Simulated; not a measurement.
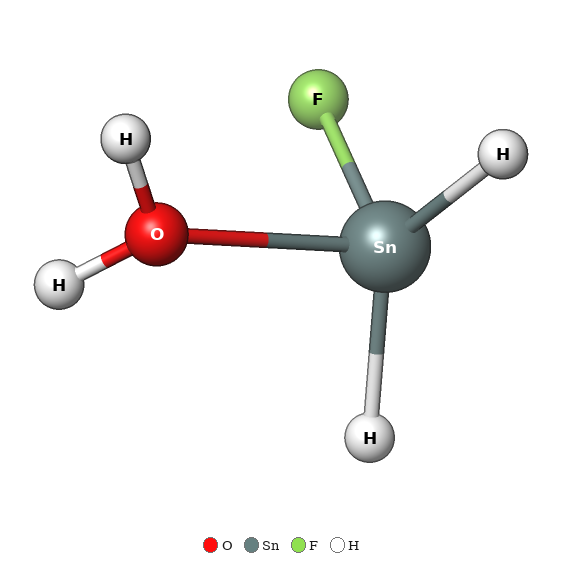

The species has charge +1 and is a spin singlet. The geometry was computed by an optimisation with PBE0-D4/def2-TZVP. No frequency run is at hand to confirm it as a minimum. Properties computed with RKS PBE0-D4/def2-TZVPP, core potentials on Sn.

What is the LUMO energy (Kohn–Sham orbital)?

Answer. −6.71 eV.

Estimate the dispersion correction.

Answer. −6.6 kJ/mol.

Give the HOMO energy (Kohn–Sham orbital) at this level.

Answer. −15.24 eV.

Timing: the PBE0-D4/def2-TZVPP run behind this (7 atoms in its input) took 2.3 s (wall time) on 2 threads of Arm Neoverse V1. The host was shared, so the time is rough. The program was a development build.
